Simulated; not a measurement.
# SnGe$_{2}$: what the fields show

```yaml
crystal:
  lattice:
    - [4.29229, 0.00000, 0.00000]
    - [-2.14614, 3.71723, 0.00000]
    - [0.00000, 0.00000, 10.53351]
  atoms:
    - { symbol: Sn, position: [0.00000, 0.00000, 0.86360] }
    - { symbol: Sn, position: [0.00000, 0.00000, 0.13640] }
    - { symbol: Ge, position: [0.33333, 0.66667, 0.77339] }
    - { symbol: Ge, position: [0.66667, 0.33333, 0.22661] }
    - { symbol: Ge, position: [0.33333, 0.66667, 0.53630] }
    - { symbol: Ge, position: [0.66667, 0.33333, 0.46370] }
```

Space group P-3m1; a generated structure, not necessarily the stable one; computed pressure about −2 GPa in this cell.

Method: DFT r2SCAN, scalar-relativistic, plane waves, PAW.

Core electrons are frozen (PAW), and the valence fields are smoothed inside the atomic spheres.

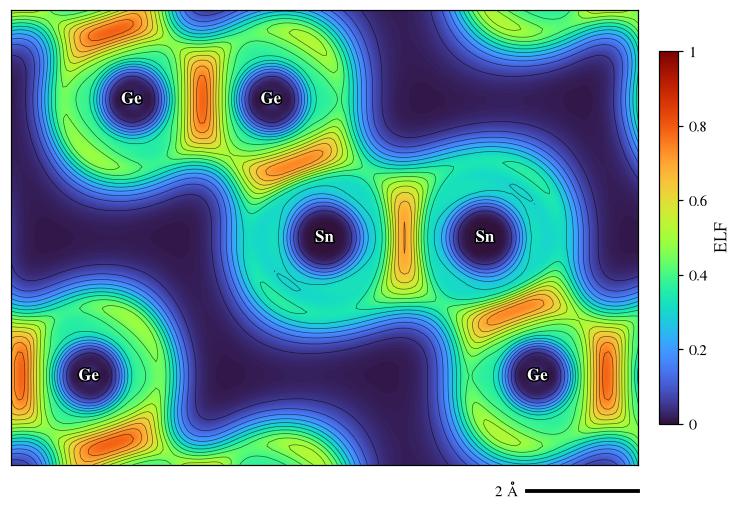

Figure 1. ELF on the (110) plane of the conventional cell.

**Describe what can be read from this map.**

- The section cuts through Sn and Ge sites.
- Ge–Ge (2.50 Å): the ELF peaks at about 0.80 between the atoms.
- Sn–Ge (2.65 Å): the ELF peaks at about 0.75 between the atoms.
- Sn–Sn (2.87 Å): the ELF peaks at about 0.70 between the atoms.

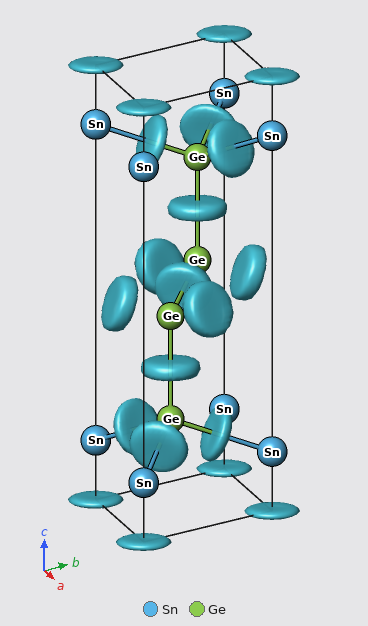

Figure 2. Isosurface of the electron localisation function at 0.65 (cyan), seen at an oblique angle. Only the valence region is drawn (cores and ρ < 0.01 e/Å³ removed). Sticks mark near contacts.

**Identify the bonds, lone pairs and shells in this picture.**

The ELF exceeds this value in five regions between bonded Ge–Ge atoms, six regions between bonded Ge–Sn atoms and one region between bonded Sn–Sn atoms, counted in one cell of 6 atoms. Regions shared between cells count once.

**Which way does charge flow, and how much by Bader's partition?**

Electrons move from Sn towards Ge. Bader charges: Sn +0.26 and Ge −0.28 to +0.02 e.

**Metal or insulator at this level of theory?**

It is gapless in this calculation (a metal or semimetal).

Cost: the r2SCAN single point behind this (6 atoms in its input) took 8.5 min (wall time) on one thread of Intel Xeon at 2.5 GHz (Skylake/Cascade Lake), with a peak memory of 1.4 GiB. Launch command: `dft run input.yaml --threads 1 --pin off --max-ram 2560MiB --backend cpu --events-out ev --progress --plain --runs-dir out`. The host was shared with other jobs. The program was a development build.
